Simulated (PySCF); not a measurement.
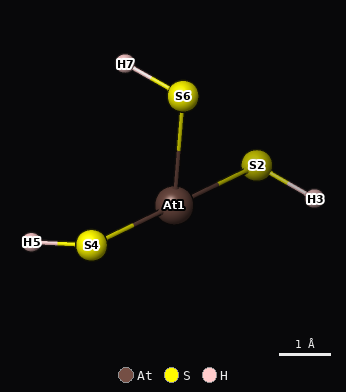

H3S3At, before the relaxation. Style: ball-and-stick. Shown at a tilt.

These are results of PySCF, RKS PBE, At def2-SVP with ECP60, S def2-SVP, H def2-SVP; non-relativistic Hamiltonian with scalar-relativistic core potentials; density fitting, not measurements.

The input:
```
mol = gto.M(atom='''
At    -0.26054     0.00410     0.00110
S     -0.26054     0.00410     2.45210
H     -0.59704     1.25980     2.78210
S     -0.26054     0.00410    -2.44990
H     -0.59704    -1.25160    -2.77990
S      2.19046     0.00410     0.00110
H      2.52046    -1.25160    -0.33540''',
    basis={'At': 'def2-SVP', 'S': 'def2-SVP', 'H': 'def2-SVP'},
    ecp={'At': 'def2-SVP'},
    charge=0, spin=0)
mf = dft.RKS(mol, xc='PBE')
mf.grids.atom_grid = (50, 194)  # f atoms: at least (60, 302), unpruned
mf = mf.density_fit()  # At def2-universal-JKFIT, S def2-universal-JKFIT, H def2-universal-JKFIT
mf.conv_tol = 1e-08; mf.max_cycle = 55
mf.kernel(dm0)
# quasi-Newton relaxation in Cartesian coordinates to a largest gradient under 0.00045 Eh/bohr, steps kept in the point group
```

Run as
```bash
OMP_NUM_THREADS=2 python run.py
```

### Predict the outcome.

After 20 geometry steps the energy has fallen by 130.5 kJ/mol. Largest force component: 3.2 eV/Å at the start, 0.0096 eV/Å at the end. The atom that moves furthest after the best rigid fit is S6 (0.90 Å). By element the largest moves are S 0.90 Å, At 0.67 Å, H 0.65 Å. Near-neighbour distances that change, for instance: At1–S2 2.451 → 2.681 Å, S2–H3 1.341 → 1.365 Å. Bond angles that change, for instance: S2–At1–S4 180.0° → 119.7°, S4–At1–S6 90.0° → 120.6°, S2–At1–S6 90.0° → 119.7°.

The structure at the end:

```xyz
7

At    0.4039    0.0171   -0.0451
S    -0.9035   -0.1116    2.2921
H    -0.9189    1.2454    2.4349
S    -0.9798    0.2098   -2.3325
H    -1.0718   -1.1439   -2.4771
S     3.0838   -0.0406   -0.0729
H     3.1216   -1.4033   -0.1282
```

The end point in the same view:

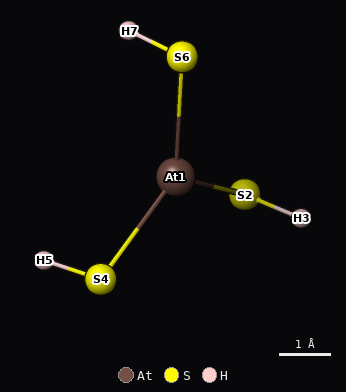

Run time: the PySCF run behind this (7 atoms in its input) took 1.9 min of wall time on 2 threads of Arm Neoverse N1. The host was shared with other jobs, which can slow a run.
